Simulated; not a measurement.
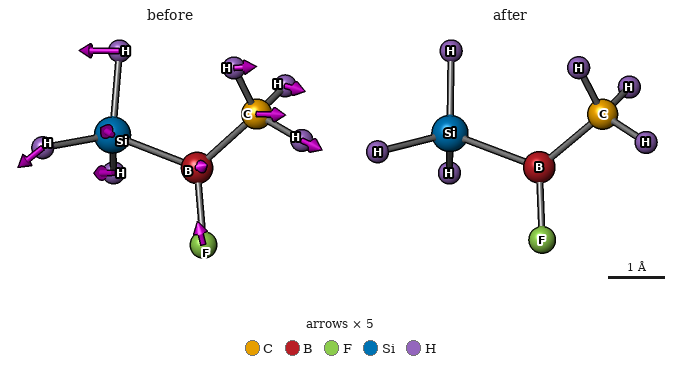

The structure of CH6BFSi (coarse preliminary run) before (left) and after (right) a relaxation, at one scale. The purple arrows give the displacements, 5 times their true length.

Style: ball-and-stick. Shown at a tilt.

The start comes from a force field.

Method: RKS PBE-D4/def2-SVP.

Input
```yaml
crystal:
  periodic: [false, false, false]
  atoms:
    - {symbol: C, position_ang: [-0.188800, 1.008900, -1.073400]}
    - {symbol: B, position_ang: [0.433200, -0.257400, -0.493000]}
    - {symbol: F, position_ang: [1.370600, -0.988900, -1.287800]}
    - {symbol: Si, position_ang: [0.039900, -0.861000, 1.283000]}
    - {symbol: H, position_ang: [-0.001600, 1.913100, -0.450400]}
    - {symbol: H, position_ang: [0.153800, 1.263000, -2.106600]}
    - {symbol: H, position_ang: [-1.310200, 0.917200, -1.130800]}
    - {symbol: H, position_ang: [-0.560200, -2.209500, 1.192900]}
    - {symbol: H, position_ang: [-1.025300, 0.055400, 1.915200]}
    - {symbol: H, position_ang: [1.171800, -0.892000, 2.154000]}
basis:
  gaussian: {orbitals: def2-SVP}
hamiltonian: {xc: pbe, dispersion: d4}
relax: {f_tol: 0.03, max_steps: 200}
```

Question: Summarise the run.

Answer: The atom that moves furthest after the best rigid fit is H9 (0.16 Å). Largest moves by element: H 0.16 Å, C 0.12 Å, F 0.09 Å, Si 0.09 Å, B 0.07 Å. Near-neighbour distances that change, for instance: B2–Si4 1.917 → 2.054 Å, B2–F3 1.430 → 1.343 Å, Si4–H10 1.429 → 1.509 Å, C1–B2 1.526 → 1.566 Å. Among the angles between lasting bonds that change: B2–Si4–H10 114.2° → 111.0°, B2–C1–H5 113.1° → 110.1°, H5–C1–H6 106.3° → 109.2°. Over 5 geometry steps the energy falls by 0.372 eV. The largest force component goes from 2.5 to 0.024 eV/Å.

The run behind this (10 atoms in its input) took 11 s of wall time on 2 threads (processor not recorded). The program was a development build.
